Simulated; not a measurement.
# Electronic density of states of amorphous 36HfO₂-64SiO₂ (mol %) by PBEsol, PBE, r²SCAN and HSE06

Amorphous 36HfO₂-64SiO₂ (mol %). The cell has 84 atoms. It was melted and quenched with a classical force field, with Zr in place of Hf, then relaxed with PBE. The same atoms were then run with PBEsol, PBE, r²SCAN and HSE06, each at the Γ point alone. Each curve has its zero at its own highest filled level.

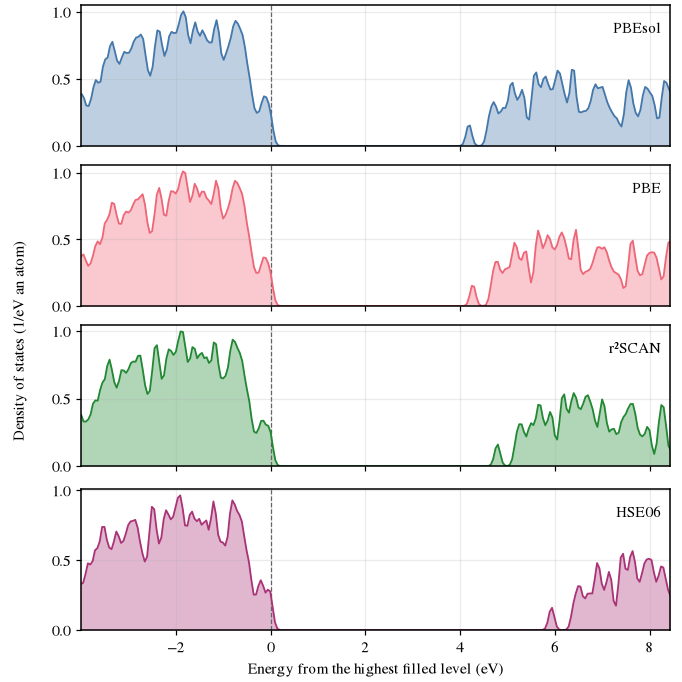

| functional | gap (eV) |
| --- | --- |
| PBEsol | 4.19 |
| PBE | 4.27 |
| r²SCAN | 4.79 |
| HSE06 | 5.93 |

From PBEsol to HSE06 the gap grows by 1.74 eV, from 4.19 to 5.93 eV. Spin–orbit coupling is left out.

Values given without a source come from calculations.

Run times and hardware (SCF and DOS, Hf5Si9O28, 84 atoms, k-mesh 1×1×1), all on 4 threads of AMD EPYC 9B45 (Zen 5), shared host:

| level | cutoff | wall time |
| --- | --- | --- |
| PBE | 420 eV | 7.1 s |
| HSE06 | 420 eV | 2.2 min |
| r2SCAN | 500 eV | 17 s |
| PBEsol | 420 eV | 8.1 s |
